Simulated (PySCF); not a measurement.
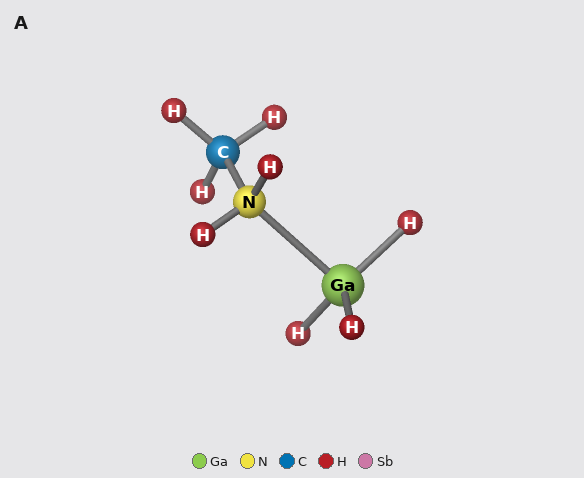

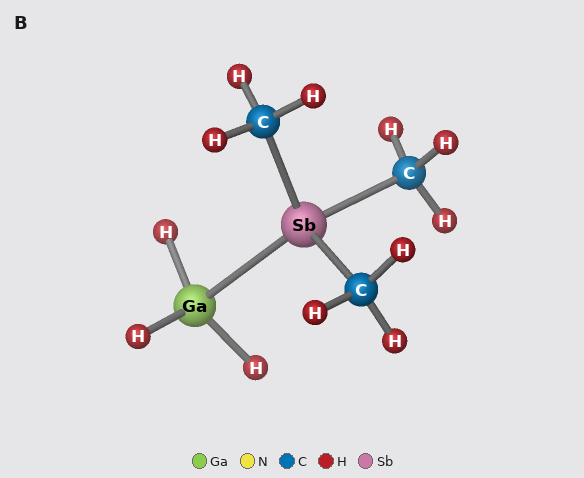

Two related species, optimised with PBE0-D3(BJ)/def2-SVP; properties computed with PySCF 2.14.0. Both: charge 0, singlet.

Identify both.

Answer. A is Ga(NH2Me)H3, B is Ga(SbMe3)H3.

Compare them. With PBE0/def2-SVPD: dipole moment (D), HOMO–LUMO gap (eV), HOMO energy (Kohn–Sham orbital) (eV), lowest vertical singlet excitation (eV), mean static polarisability (bohr³). With PBE0-D3(BJ)/def2-SVP: mean Ga–H length (Å).

```csv
quantity,A,B
dipole moment (D),5.04,4.92
HOMO–LUMO gap (eV),7.23,7.29
HOMO energy (Kohn–Sham orbital) (eV),−7.44,−7.34
lowest vertical singlet excitation (eV),6.13,6.24
mean static polarisability (bohr³),59.2,120.9
mean Ga–H length (Å),1.585,1.580
```

Each is one conformer, and no frequency run is at hand to confirm it as a minimum.

Cost: 4 timed runs behind this (inputs of 11 to 17 atoms) needed 13 s to 1.9 min of wall time each, on one thread of Arm Neoverse V1 or Arm Neoverse V2. The hosts were shared with other jobs.
